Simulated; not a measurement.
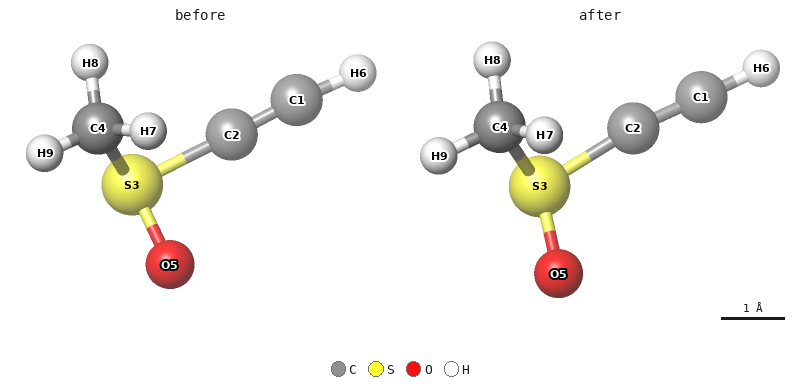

The structure of C3H4OS (coarse preliminary run) before (left) and after (right) a relaxation, at one scale.

Style: ball-and-stick. Shown at a tilt.

The start comes from a force field.

Theory: RKS PBE-D4/def2-SVP.

Input
```yaml
crystal:
  periodic: [false, false, false]
  atoms:
    - {symbol: C, position_ang: [-2.072400, 0.132200, 0.869100]}
    - {symbol: C, position_ang: [-1.168800, 0.466800, 0.190900]}
    - {symbol: S, position_ang: [0.232600, 0.917600, -0.825400]}
    - {symbol: C, position_ang: [1.226900, -0.622500, -0.523700]}
    - {symbol: O, position_ang: [0.752300, 1.901800, 0.185600]}
    - {symbol: H, position_ang: [-2.966600, -0.052200, 1.454900]}
    - {symbol: H, position_ang: [1.276200, -0.819500, 0.556200]}
    - {symbol: H, position_ang: [0.655300, -1.439000, -1.006100]}
    - {symbol: H, position_ang: [2.153100, -0.531300, -0.918500]}
basis:
  gaussian: {orbitals: def2-SVP}
hamiltonian: {xc: pbe, dispersion: d4}
relax: {f_tol: 0.03, max_steps: 200}
```

> Describe what moved and what it gained.

Over 9 accepted moves (10 points after the start) the energy falls by 17.2 kcal/mol. Largest force component: 4.4 eV/Å at the start, 0.0093 eV/Å at the end. The line search rejected the trial step at point 8 of the run, counted from 0. O5 moves most after the best rigid fit: 0.24 Å. By element the largest moves are O 0.24 Å, H 0.16 Å, S 0.14 Å, C 0.14 Å. Some distances before and after: C4–H9 1.011 → 1.106 Å, C1–C2 1.178 → 1.227 Å, C2–S3 1.789 → 1.769 Å, S3–C4 1.858 → 1.850 Å. Among the angles between lasting bonds that change: C2–S3–O5 93.1° → 109.8°, C1–C2–S3 177.9° → 169.2°, C2–C1–H6 172.4° → 178.6°. The run took of the order of 23 core-seconds on a shared host.
